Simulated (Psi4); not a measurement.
**Single-point calculation, with input and output: CH$_{6}$Sn**

- system: CH$_{6}$Sn, SMILES [CH3][SnH3]
- method: PBE0/def2-TZVP, RKS, dispersion D4, core potentials def2 (Psi4 1.11)

The geometry comes from this level: PBE0-D4/def2-TZVP.

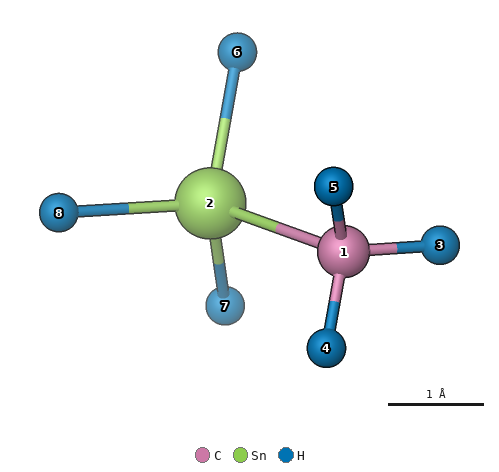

Fig. 1: The structure (ball-and-stick view, seen at a tilt; atoms are numbered from 1 in the order of the input). Sticks mark near contacts.

### Input file (input.dat)
```
memory 1.6 GB

molecule mol {
  C      2.06830524     0.69428538    -0.20900371
  Sn    -1.73741420    -0.62190887     0.15514651
  H      2.45758883     1.18618109    -2.17091737
  H      3.38128695    -0.77705538     0.38550413
  H      2.35195313     2.36064587     0.96810669
  H     -3.80212896     1.67580913    -0.78896066
  H     -2.18584621    -3.24352592    -1.67769885
  H     -2.35970101    -1.38233466     3.23218756
  units au
  symmetry c1
}

set basis def2-TZVP

E, wfn = energy('pbe0-d4', return_wfn=True)
```

Command:
```bash
psi4 -n 1 input.dat output.dat
```

### Output
```
Psi4 1.11 release

   => Loading Basis Set <=

    Name: DEF2-TZVP
    Role: ORBITAL
    Keyword: BASIS

    !!!  WARNING: ECP capability is in beta. Please check occupations closely.  !!!

   => PBE0-D4(BJ,EEQ)ATM: Empirical Dispersion <=

        a1 =       0.400856
        a2 =       5.029288
       alp =      16.000000
        s6 =       1.000000
        s8 =       1.200655
        s9 =       1.000000
        ga =       3.000000
        gc =       2.000000
        wf =       6.000000

         ---------------------------------------------------------
                                   SCF
                              RKS Reference
                        1 Threads,   1525 MiB Core
         ---------------------------------------------------------

  ==> Geometry <==

    Molecular point group: c1
    Full point group: C1

    Geometry (in Bohr), charge = 0, multiplicity = 1:

       Center              X                  Y                   Z               Mass
    ------------   -----------------  -----------------  -----------------  -----------------
         C            3.399652312603     1.175756326752    -0.325294239690    12.000000000000
         SN          -0.406067127397    -0.140437923248     0.038855980310   119.902201630000
         H            3.788935902603     1.667652036752    -2.287207899690     1.007825032230
         H            4.712634022603    -0.295584433248     0.269213600310     1.007825032230
         H            3.683300202603     2.842116816752     0.851816160310     1.007825032230
         H           -2.470781887397     2.157280076752    -0.905251189690     1.007825032230
         H           -0.854499137397    -2.762054973248    -1.793989379690     1.007825032230
         H           -1.028353937397    -0.900863713248     3.115897030310     1.007825032230

  Running in c1 symmetry.

  Rotational constants: A =      1.53769  B =      0.22983  C =      0.22983 [cm^-1]
  Rotational constants: A =  46098.65186  B =   6890.18579  C =   6890.16926 [MHz]
  Nuclear repulsion =   80.491966889519219

  Charge       = 0
  Multiplicity = 1
  Electrons    = 34
  Nalpha       = 17
  Nbeta        = 17

  ==> Algorithm <==

  SCF Algorithm Type is DF.
  DIIS enabled.
  MOM disabled.
  Fractional occupation disabled.
  Guess Type is SAD.
  Energy threshold   = 1.00e-06
  Density threshold  = 1.00e-06
  Integral threshold = 1.00e-12

  ==> Primary Basis <==

  Basis Set: DEF2-TZVP
    Blend: DEF2-TZVP
    Number of shells: 51
    Number of basis functions: 117
    Number of Cartesian functions: 131
    Spherical Harmonics?: true
    Max angular momentum: 3

  Core potential: DEF2-TZVP
    Number of shells: 4
    Number of ECP primitives: 18
    Number of ECP core electrons: 28
    Max angular momentum: 3

  ==> DFT Potential <==

   => LibXC <=

    Version 7.1.2

   => Composite Functional: PBE0-D4BJEEQATM <=

    PBE0-d4bjeeqatm Hyb-GGA Exchange-Correlation Functional

    Deriv               =              1
    GGA                 =           TRUE
    Meta                =          FALSE

    Exchange Hybrid     =           TRUE
    MP2 Hybrid          =          FALSE

   => Exchange Functionals <=

    0.7500   Perdew, Burke & Ernzerhof

   => Exact (HF) Exchange <=

    0.2500               HF

   => Correlation Functionals <=

    1.0000   Perdew, Burke & Ernzerhof

   => LibXC Density Thresholds  <==

    XC_HYB_GGA_XC_PBEH:  1.00E-15

   => Molecular Quadrature <=

    Radial Scheme          =       TREUTLER
    Pruning Scheme         =           NONE
    Nuclear Scheme         =       TREUTLER

    Blocking Scheme        =         OCTREE
    BS radius alpha        =              1
    Pruning alpha          =              1
    Radial Points          =             75
    Spherical Points       =            302
    Total Points           =         174337
    Total Blocks           =           1354
    Max Points             =            256
    Max Functions          =            116
    Weights Tolerance      =       1.00E-15

   => Loading Basis Set <=

    Name: (DEF2-TZVP AUX)
    Role: JKFIT
    Keyword: DF_BASIS_SCF

  ==> Integral Setup <==

  DFHelper Memory: AOs need 0.045 GiB; user supplied 0.629 GiB.
  SCF_SUBTYPE=INCORE selected. In-core MEM_DF algorithm will be used.
  Using in-core AOs.

  ==> MemDFJK: Density-Fitted J/K Matrices <==

    J tasked:                   Yes
    K tasked:                   Yes
    wK tasked:                   No
    Memory [MiB]:               644
    Algorithm:                 Core
    Schwarz Cutoff:           1E-12
    Mask sparsity (%):       0.3214
    Fitting Condition:        1E-10

   => Auxiliary Basis Set <=

  Basis Set: (DEF2-TZVP AUX)
    Blend: DEF2-UNIVERSAL-JKFIT
    Number of shells: 107
    Number of basis functions: 401
    Number of Cartesian functions: 518
    Spherical Harmonics?: true
    Max angular momentum: 5

  Cached 100.0% of DFT collocation blocks in 0.488 [GiB].

  Minimum eigenvalue in the overlap matrix is 1.1083120335E-03.
  Reciprocal condition number of the overlap matrix is 1.5985373032E-04.
    Using symmetric orthogonalization.

  ==> Pre-Iterations <==

  SCF Guess: Superposition of Atomic Densities via on-the-fly atomic UHF (no occupation information).

 WARNING: Atomic UHF is not converging! Try casting from a smaller basis or call Rob at CCMST.
   -------------------------
    Irrep   Nso     Nmo
   -------------------------
     A        117     117
   -------------------------
    Total     117     117
   -------------------------

  ==> Iterations <==

                           Total Energy        Delta E     RMS |[F,P]|

   @DF-RKS iter SAD:  -254.41573155240513   -2.54416e+02   0.00000e+00
   @DF-RKS iter   1:  -255.53780169746639   -1.12207e+00   7.92848e-03 ADIIS/DIIS
   @DF-RKS iter   2:  -255.36785760543816    1.69944e-01   8.87982e-03 ADIIS/DIIS
   @DF-RKS iter   3:  -255.94896229658633   -5.81105e-01   9.60156e-04 ADIIS/DIIS
   @DF-RKS iter   4:  -255.95409051737877   -5.12822e-03   4.43595e-04 ADIIS/DIIS
   @DF-RKS iter   5:  -255.95502206367755   -9.31546e-04   7.02169e-05 DIIS
   @DF-RKS iter   6:  -255.95504468334062   -2.26197e-05   1.83264e-05 DIIS
   @DF-RKS iter   7:  -255.95504672455837   -2.04122e-06   2.00610e-06 DIIS
   @DF-RKS iter   8:  -255.95504676695981   -4.24014e-08   3.39133e-07 DIIS
  Energy and wave function converged.

  ==> Post-Iterations <==

   Electrons on quadrature grid:
      Ntotal   =   33.9999917601 ; deviation = -8.240e-06

    Orbital Energies [Eh]
    ---------------------

    Doubly Occupied:

       1A    -10.218997     2A     -5.131115     3A     -3.463435
       4A     -3.463434     5A     -3.462531     6A     -1.030309
       7A     -1.030308     8A     -1.029763     9A     -1.025215
      10A     -1.025215    11A     -0.711121    12A     -0.513597
      13A     -0.420778    14A     -0.420763    15A     -0.324637
      16A     -0.324633    17A     -0.308886

    Virtual:

      18A      0.010390    19A      0.036630    20A      0.045138
      21A      0.045140    22A      0.086090    23A      0.093664
      24A      0.093666    25A      0.133072    26A      0.133079
      27A      0.151344    28A      0.183241    29A      0.183249
      30A      0.209866    31A      0.265087    32A      0.265102
      33A      0.293112    34A      0.328280    35A      0.328281
      36A      0.384328    37A      0.409635    38A      0.456197
      39A      0.467416    40A      0.467435    41A      0.476401
      42A      0.476408    43A      0.598422    44A      0.627287
      45A      0.627292    46A      0.677897    47A      0.706725
      48A      0.706730    49A      0.729348    50A      0.865659
      51A      0.865666    52A      0.925051    53A      0.954195
      54A      0.954214    55A      0.987879    56A      1.048895
      57A      1.064941    58A      1.064948    59A      1.148759
      60A      1.148769    61A      1.181849    62A      1.181853
      63A      1.263966    64A      1.504174    65A      1.533827
      66A      1.555634    67A      1.555653    68A      1.671988
      69A      1.678687    70A      1.678699    71A      1.746393
      72A      1.746413    73A      1.758015    74A      1.821113
      75A      1.895665    76A      1.895693    77A      2.022191
      78A      2.116350    79A      2.158349    80A      2.158365
      81A      2.237260    82A      2.253917    83A      2.253946
      84A      2.380884    85A      2.380945    86A      2.393614
      87A      2.410377    88A      2.462477    89A      2.465896
      90A      2.465904    91A      2.549143    92A      2.549150
      93A      2.592263    94A      2.592298    95A      2.769657
      96A      2.831653    97A      2.831672    98A      2.858785
      99A      3.107812   100A      3.107844   101A      3.202322
     102A      3.284326   103A      3.284365   104A      3.349640
     105A      3.503738   106A      3.536902   107A      3.536946
     108A      3.827735   109A      4.240102   110A      4.240239
     111A      4.415921   112A     22.206942   113A     36.493283
     114A     36.943736   115A     36.943754   116A     37.114990
     117A    113.681500

    Final Occupation by Irrep:
              A
    DOCC [    17 ]
    NA   [    17 ]
    NB   [    17 ]

  @DF-RKS Final Energy:  -255.95504676695981

   => Energetics <=

    Nuclear Repulsion Energy =             80.4919668895192189
    One-Electron Energy =                -591.3514012924432564
    Two-Electron Energy =                 274.4520260752781837
    DFT Exchange-Correlation Energy =     -19.5441570734295453
    Empirical Dispersion Energy =          -0.0034813658844491
    VV10 Nonlocal Energy =                  0.0000000000000000
    Total Energy =                       -255.9550467669598390

Computation Completed

Properties will be evaluated at   0.000000,   0.000000,   0.000000 [a0]

Properties computed using the SCF density matrix

 Multipole Moments:

 ------------------------------------------------------------------------------------
     Multipole            Electronic (a.u.)      Nuclear  (a.u.)        Total (a.u.)
 ------------------------------------------------------------------------------------

 L = 1.  Multiply by 2.5417464519 to convert [e a0] to [Debye]
 Dipole X            :        -19.0053553           19.2956722            0.2903169
 Dipole Y            :         -6.5730845            6.6734495            0.1003649
 Dipole Z            :          1.8186195           -1.8464555           -0.0278361
 Magnitude           :                                                    0.3084345

 ------------------------------------------------------------------------------------

	total time  =         11 seconds =       0.18 minutes

    Psi4 run time: 0:00:10.73
```

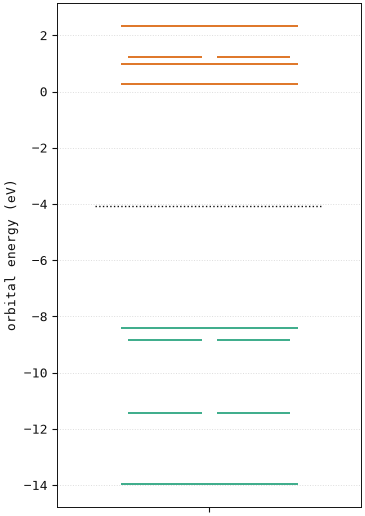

Fig. 2: Orbital energies near the frontier; the dotted line parts filled from empty levels, and levels within 0.02 eV of each other stand side by side. Highest filled −8.41 eV, lowest empty 0.28 eV, 8.69 eV apart.

### Key numbers

- outcome: converged
- total energy: −255.955047 hartree
- dispersion energy: −0.003481 hartree
- basis functions: 117
- HOMO: −8.41 eV
- LUMO: 0.28 eV
- dipole moment: 0.78 D
- hardware: 1 thread of Intel Xeon @ 2.50GHz (Skylake/Cascade Lake), 96 GiB of memory available, shared host
- wall time: 13 s
- peak memory: 0.76 GiB
